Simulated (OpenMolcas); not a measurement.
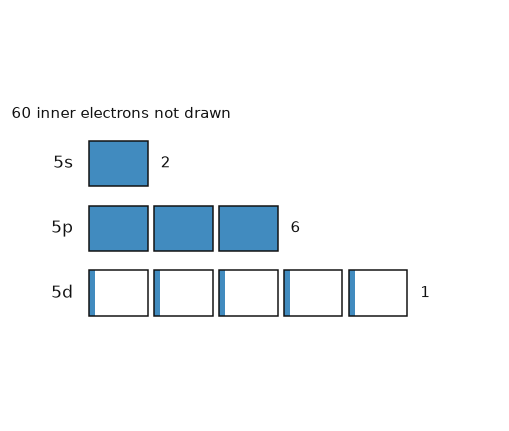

The outer shells of the leading configuration of the lowest level: a box for each of the 2l + 1 orbitals, shaded by the share of the shell that is filled, with the electron count at the right.

## Run report: W⁵⁺ complex, multiconfigurational calculation

- system: W⁵⁺ with 6 ligands (CN; octahedron, 2 Å), neutralised by 6 outer point charges of +0.17 e, whose field is part of the energies.
- method: state-averaged CASSCF, active space 1 electron in the shell 5d, basis ANO-RCC-VTZP on the metal and ANO-RCC-VDZP on the ligands, DKH2 scalar Hamiltonian, spin-orbit coupling by RASSI with atomic mean-field integrals (OpenMolcas)

**The input**
```
&GATEWAY
Coord
13

W 0.0 0.0 0.0
C 2.000000 0.000000 0.000000
N 3.160000 0.000000 0.000000
C 0.000000 2.000000 0.000000
N 0.000000 3.160000 0.000000
C -2.000000 0.000000 0.000000
N -3.160000 0.000000 0.000000
C 0.000000 -2.000000 0.000000
N 0.000000 -3.160000 0.000000
C 0.000000 0.000000 2.000000
N 0.000000 0.000000 3.160000
C 0.000000 0.000000 -2.000000
N 0.000000 0.000000 -3.160000
Basis=W.ANO-RCC-VTZP,C.ANO-RCC-VDZP,N.ANO-RCC-VDZP
Group=XYZ
NoMove
AngMom=0.0 0.0 0.0
AMFI
RICD
XField
3 Angstrom 0
5.560000 0.000000 0.000000 0.166667
0.000000 5.560000 0.000000 0.166667
0.000000 0.000000 5.560000 0.166667
&SEWARD
&RASSCF
FileOrb=start.orb
Symmetry=1
Spin=2
nActEl=1 0 0
Inactive=36 40
Ras2=5 0
CIRoot=5 5 1
SDav=5
CIMx=300
Iter=150 100
PrWF=0.3
OrbListing=Nothing
MaxOrb=0
LevShft=1.0
>>> COPY $Project.JobIph JOB001
&RASSI
NrOfJobIphs=1 5
1 2 3 4 5
IphNames
JOB001
EJob
SpinOrbit
DIPRint=1.0
SOCoupling=1000.0
Subsets=2
Property=9
'ANGMOM' 1 'ANGMOM' 2 'ANGMOM' 3 'MLTPL  1' 1 'MLTPL  1' 2 'MLTPL  1' 3
'AMFI' 1 'AMFI' 2 'AMFI' 3
SOProperty=3
'ANGMOM' 1 'ANGMOM' 2 'ANGMOM' 3
```

The file start.orb holds starting orbitals from an earlier step. A driver script formed the levels outside the program, from RASSI's spin-orbit matrix and the active-space energies, averaged over the components of each term or state.

Command:
```bash
OMP_NUM_THREADS=1 MOLCAS_MEM=2457 MOLCAS_PROJECT=a pymolcas a.inp > a.log  # once for each step of the input, in one work folder
```

**Output (extracts)**
```
--- SEWARD ---
Basis set label: W.ANO-RCC...8S7P5D3F2G1H.

      Electronic valence basis set:
      ------------------
      Associated Effective Charge  74.000000 au
      Associated Actual Charge     74.000000 au
      Nuclear Model: Point charge

      Shell  nPrim  nBasis  Cartesian Spherical Contaminant
         s      24       8        X
         p      21       7        X
         d      15       5                 X
         f      11       3                 X
         g       4       2                 X
         h       2       1                 X
                  Relativistic Douglas-Kroll-Hess integrals:
                    - DKH order of Hamiltonian: 2
                    - DKH order of Properties : 0
                  Atomic mean-field integrals
--- RASSCF ---
Wave function specifications:
      -----------------------------

      Number of closed shell electrons         152
      Number of electrons in active shells       1
      Max number of holes in RAS1 space          0
      Max nr of electrons in RAS3 space          0
      Number of inactive orbitals               76
      Number of active orbitals                  5
      Number of secondary orbitals             191
      Spin quantum number                      0.5
      State symmetry                             1
Orbital specifications:
      -----------------------

      Symmetry species                           1   2
                                                ag  au
      Frozen orbitals                            0   0
      Inactive orbitals                         36  40
      Active orbitals                            5   0
      RAS1 orbitals                              0   0
      RAS2 orbitals                              5   0
      RAS3 orbitals                              0   0
      Secondary orbitals                        94  97
      Deleted orbitals                           0   0
      Number of basis functions                135 137
      Number of CSFs                             5
      Number of root(s) required                 5
      Iter CI   SX   CI       RASSCF       Energy    max ROT     max BLB   max BLB  Level Ln srch  Step   QN
          iter iter root      energy       change     param      element    value   shift minimum  type update
 Nr of preliminary CI iterations:   1
      Total energies have been shifted. Add               -16000.00 au
        1   1   16    0  -680.36144358    0.00E+00  -1.20E-01*  35  39 1 -4.51E-01*  1.16   0.00    SX    NO
        2   1   17    0  -681.23516138   -8.74E-01* -1.07E-01*  35  39 1 -3.46E-01*  0.87   0.00    SX    NO
        3   1   17    0  -681.56446020   -3.29E-01* -6.47E-02   35  39 1 -1.91E-01*  0.70   0.00    SX    NO
        4   1   17    0  -681.66635998   -1.02E-01* -3.68E-02   36  41 1  7.86E-02*  0.63   0.00    SX    NO
        5   1   16    0  -681.69855012   -3.22E-02* -4.15E-02   36  41 1  4.13E-02*  0.63   1.79    QN   YES
        6   1   16    0  -681.71515482   -1.66E-02* -2.15E-02   13  44 2 -1.72E-02*  0.61   1.17    QN   YES
        7   1   14    0  -681.71723609   -2.08E-03*  8.60E-03   35  39 1  9.14E-03*  0.62   1.30    QN   YES
        8   1   13    0  -681.71780312   -5.67E-04*  5.95E-03   35  39 1  6.71E-03*  0.62   1.72    LS   YES
        9   1   14    0  -681.71792332   -1.20E-04*  3.00E-03   35  39 1  5.04E-03*  0.63   1.04    QN   YES
       10   1   13    0  -681.71805610   -1.33E-04*  2.08E-03   36  41 1 -1.75E-03*  0.63   1.70    LS   YES
       11   1   12    0  -681.71808323   -2.71E-05* -1.28E-03   29  37 1 -1.23E-03*  0.63   1.01    QN   YES
       12   1   12    0  -681.71809349   -1.03E-05*  5.08E-04   25  51 1 -4.62E-04*  0.62   1.23    QN   YES
       13   1   11    0  -681.71809592   -2.43E-06* -2.09E-04   25  51 1 -1.60E-04*  0.62   1.17    QN   YES
       14   1    9    0  -681.71809618   -2.58E-07* -9.18E-05   32  48 2  4.92E-05   0.62   1.44    LS   YES
       15   1    9    0  -681.71809620   -2.67E-08*  9.26E-05   11  42 2  6.53E-05   0.62   1.00    QN   YES
       16   1    7    0  -681.71809624   -3.20E-08*  7.31E-05   27  39 1 -1.42E-05   0.62   1.52    QN   YES
       17   1    6    0  -681.71809624   -6.51E-09   1.61E-05   25  51 1  5.87E-06   0.62   1.11    QN   YES
      Convergence after 17 iterations
       18   1    6    0  -681.71809624   -4.37E-10   1.61E-05   25  51 1  2.71E-06   0.62   1.11    QN   YES
      Natural orbitals and occupation numbers for root  1
      sym 1:  -0.000000   0.000000  -0.000000   1.000000   0.000000
      Natural orbitals and occupation numbers for root  2
      sym 1:   0.000000   1.000000   0.000000   0.000000  -0.000000
      Natural orbitals and occupation numbers for root  3
      sym 1:   1.000000   0.000000  -0.000000  -0.000000   0.000000
::    RASSCF root number  1 Total energy: -16681.84635371
::    RASSCF root number  2 Total energy: -16681.84635371
::    RASSCF root number  3 Total energy: -16681.84635370
::    RASSCF root number  4 Total energy: -16681.52571005
::    RASSCF root number  5 Total energy: -16681.52571005
--- RASSI ---
SPIN-FREE ENERGIES:
  (Shifted by EMIN (a.u.) =     -16681.8463537064)

 SF State       Relative EMIN(au)   Rel lowest level(eV)    D:o, cm**(-1)

     1             0.0000000000        0.0000000000              0.0000
     2             0.0000000000        0.0000000000              0.0000
     3             0.0000000017        0.0000000464              0.0004
     4             0.3206436566        8.7251583879          70373.1483
     5             0.3206436579        8.7251584225          70373.1486
     Dipole printing threshold changed to   1.00000000E+00
Eigenvalues of complex Hamiltonian:
   -----------------------------------
  (Shifted by EMIN (a.u.) =     -16681.8463537064)

 SO State       Relative EMIN(au)   Rel lowest level(eV)    D:o, cm**(-1)

     1            -0.0051831915        0.0000000000              0.0000
     2            -0.0051831915        0.0000000000              0.0000
     3            -0.0051831903        0.0000000308              0.0002
     4            -0.0051831903        0.0000000308              0.0002
     5             0.0093389014        0.3951662773           3187.2310
     6             0.0093389014        0.3951662773           3187.2310
     7             0.3211573977        8.8801798200          71623.4805
     8             0.3211573977        8.8801798200          71623.4805
     9             0.3211573990        8.8801798546          71623.4808
    10             0.3211573990        8.8801798546          71623.4808
Weights of the five most important spin-orbit-free states for each spin-orbit state.

 SO State  Total energy (au)           Spin-free states, spin, and weights
 -------------------------------------------------------------------------------------------------------
    1        -0.005183       1 0.5  0.4993    2 0.5  0.4991    4 0.5  0.0016    5 0.5  0.0000    3 0.5  0.0000
    2        -0.005183       1 0.5  0.4993    2 0.5  0.4991    4 0.5  0.0016    5 0.5  0.0000    3 0.5  0.0000
    3        -0.005183       3 0.5  0.6656    2 0.5  0.1665    1 0.5  0.1663    5 0.5  0.0016    4 0.5  0.0000
    4        -0.005183       3 0.5  0.6656    2 0.5  0.1665    1 0.5  0.1663    5 0.5  0.0016    4 0.5  0.0000
    5         0.009339       3 0.5  0.3333    1 0.5  0.3333    2 0.5  0.3333    5 0.5  0.0000    4 0.5  0.0000
    6         0.009339       3 0.5  0.3333    1 0.5  0.3333    2 0.5  0.3333    5 0.5  0.0000    4 0.5  0.0000
    7         0.321157       4 0.5  0.9984    1 0.5  0.0009    2 0.5  0.0007    3 0.5  0.0000    5 0.5  0.0000
    8         0.321157       4 0.5  0.9984    1 0.5  0.0009    2 0.5  0.0007    3 0.5  0.0000    5 0.5  0.0000
    9         0.321157       5 0.5  0.9984    3 0.5  0.0010    2 0.5  0.0003    1 0.5  0.0002    4 0.5  0.0000
   10         0.321157       5 0.5  0.9984    3 0.5  0.0010    2 0.5  0.0003    1 0.5  0.0002    4 0.5  0.0000
 -------------------------------------------------------------------------------------------------------
```

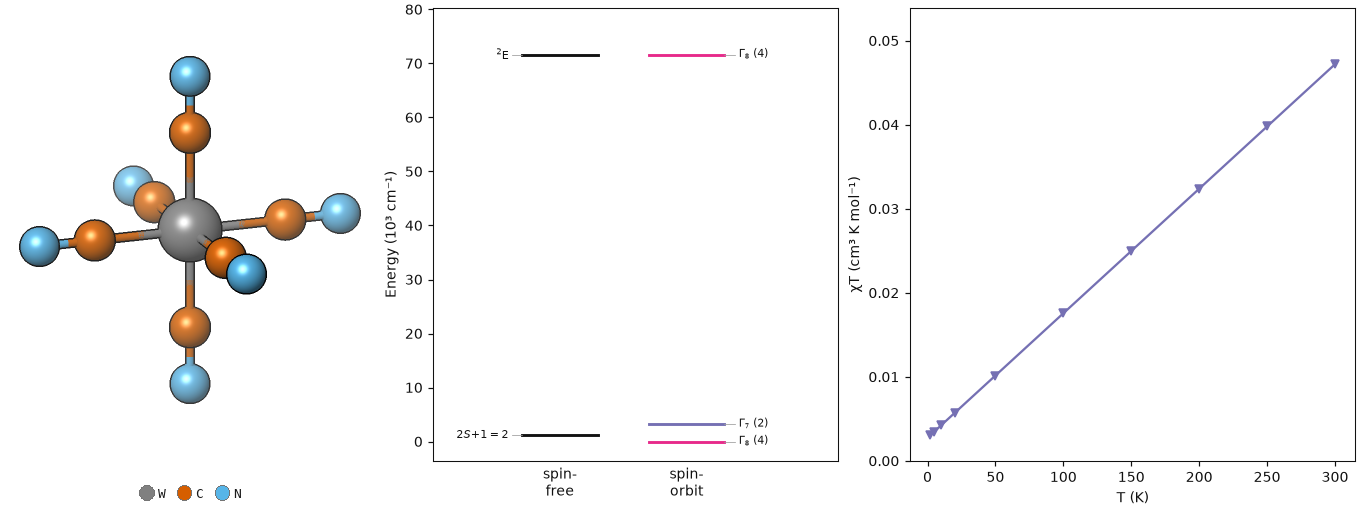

W⁵⁺ (5d) with 6 ligands, CN⁻ (bound by C), at 2 Å (arrangement: octahedron, Oh), neutralised by outer point charges of +0.17 e, and its levels and susceptibility. Labels give the representation in O, Td, D4 or D3 as the site allows (double group for half-integer spin) where it could be assigned and, in brackets, the degeneracy; spin-free states, where drawn, share the zero of the spin-orbit levels. Powder susceptibility by Van Vleck's formula. The ground level is Γ₈, 4-fold degenerate, 100 % from states of spin multiplicity 2. The next level lies at 3,190 cm⁻¹ (Γ₇). χT is close to 0 cm³ K mol⁻¹ at 2 K and 0.0472 at 300 K, an effective moment of 0.61 μB. The active orbitals hold 66 to 70 % metal character (Löwdin), and the Mulliken charge of the metal is +1.10.

**Key numbers**

- outcome: converged
- energy of the lowest spin-free term: −16681.84635 hartree
- energy of the lowest spin-orbit level: −16681.85154 hartree
- largest spread among components of a term: 0.0 cm⁻¹
- hardware: 1 thread of Intel Xeon (Sapphire Rapids), 192 GiB of memory available, shared host
- wall time: 93 s

**Notes**

Limits: covalent bonds, ligand orbitals missing from the active space; distances are set from ionic radii, not optimised.
